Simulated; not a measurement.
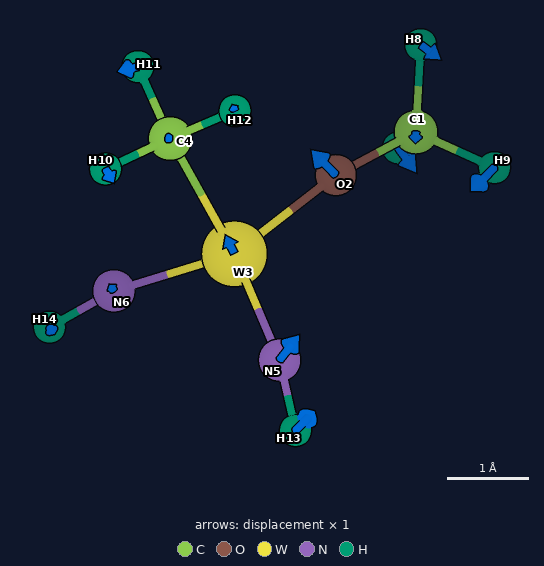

A relaxation of C2H8N2OW. The starting structure is drawn; blue arrows show the displacements, at their true length. The two geometries are superimposed by the best rigid fit.

The picture is a ball-and-stick view, seen from a free direction.

The start comes from GFN2-xTB.

These are results of RKS PBE0-D4/def2-TZVP, not measurements. Set-up: force threshold 0.005 eV/Å; at most 150 steps.

Question: What did the optimiser do to the structure, and how much energy did it gain?

Answer: Over 17 accepted moves (22 points after the start) the energy falls by 31.8 kJ/mol. The largest force component goes from 2.9 to 0.0031 eV/Å. The line search rejected the trial steps at points 7, 12, 13, 18, 20 of the run, counted from 0. The atom that moves furthest after the best rigid fit is an H atom (0.63 Å). Largest moves by element: H 0.63 Å, O 0.52 Å, N 0.50 Å, W 0.28 Å, C 0.17 Å. Among the contacts that change: C–W 2.223 → 2.125 Å, O–W 1.840 → 1.879 Å, N–W 1.785 → 1.753 Å, H–N 1.023 → 1.006 Å. Among the angles between lasting bonds that change: C–O–W 170.1° → 139.1°, W–N–H 168.3° → 153.1°, W–N–H 168.8° → 160.5°.

Time and hardware: the PBE0-D4/def2-TZVP relaxation behind this (14 atoms in its input) took 1.8 min of wall time on 4 threads of AMD EPYC 7R43. Command: `dft run in.yaml --threads 4 --pin off --events-out ev --progress --plain --max-ram 11315MiB`. The host was shared, and the program was a development build.
